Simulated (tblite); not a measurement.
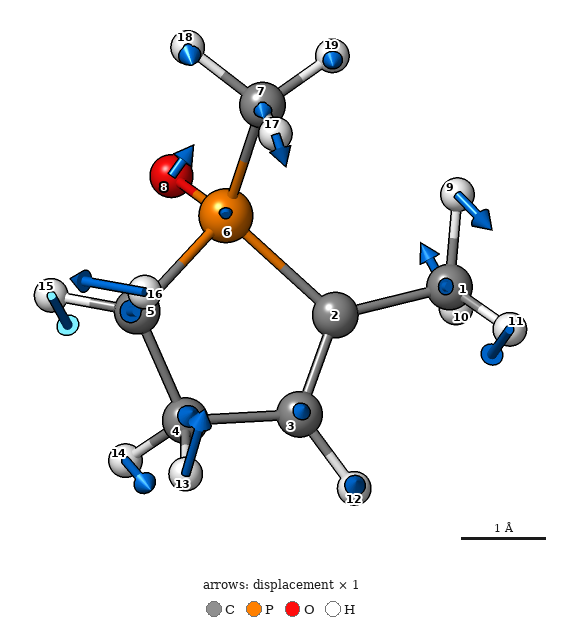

A relaxation of C6H11OP. The starting structure is drawn; blue arrows show the displacements, at their true length. The two geometries are superimposed by the best rigid fit.

The picture is a ball-and-stick view, seen at a tilt.

Method: tblite 0.8.0, GFN2-xTB geometry optimisation, gas phase. 

Question: What happened in the run?

Answer: The atom that moves furthest after the best rigid fit is H16 (1.20 Å). By element the largest moves are H 1.20 Å, C 0.48 Å, O 0.48 Å, P 0.15 Å. Among the contacts that change: P6–C7 1.782 → 1.835 Å, C3–C4 1.455 → 1.502 Å, C7–H18 1.134 → 1.089 Å, C4–C5 1.489 → 1.530 Å. Among the angles between lasting bonds that change: C2–P6–C7 113.8° → 106.6°, C3–C4–C5 114.3° → 108.4°, H17–C7–H18 104.5° → 110.4°. Among other motions, torsion angles change about C1–C2 by about 60°, C5–P6 by about 45°, C4–C5 by about 45°. The energy falls by 0.570 eV in 184 geometry steps.

Time and hardware: the GFN2-xTB geometry optimisation behind this (19 atoms in its input) took 1.1 s (wall time) on one thread of Intel Xeon 6975P-C, with a peak memory of 0.18 GiB. The host was shared with other jobs, which can slow a run.
